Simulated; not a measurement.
# Atoms in MoTe₂

MoTe₂, cubic, space group Fm3̄m (No. 225), with a = 6.560 Å. Cell and atoms were relaxed with PBEsol.

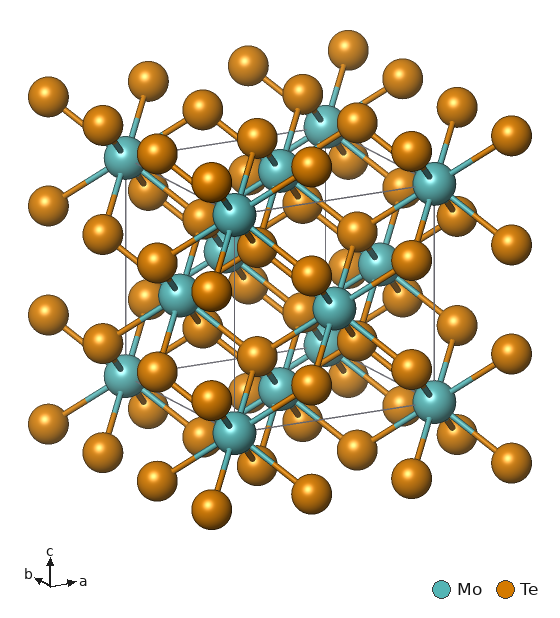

Thin lines mark the conventional cell. Atoms beyond the cell are drawn where they complete the neighbours of those inside.

Each Mo has eight Te neighbours, 2.84 Å away, at the corners of a regular cube. The MoTe₈ cubes share edges with one another. Each Te is bound to four Mo. The bonds link all atoms into one three-dimensional net.

With 4 formula units in a cell of 282.3 Å³ the density is 8.26 g/cm³. This arrangement was built for the calculation; it isn't taken from a measured crystal.

Cost of the run (cell relaxation, PBEsol, Te2Mo, 3 atoms, k-mesh 12×12×12, cutoff 420 eV): 11 s of wall time on 2 threads of Arm Neoverse V1, shared host.
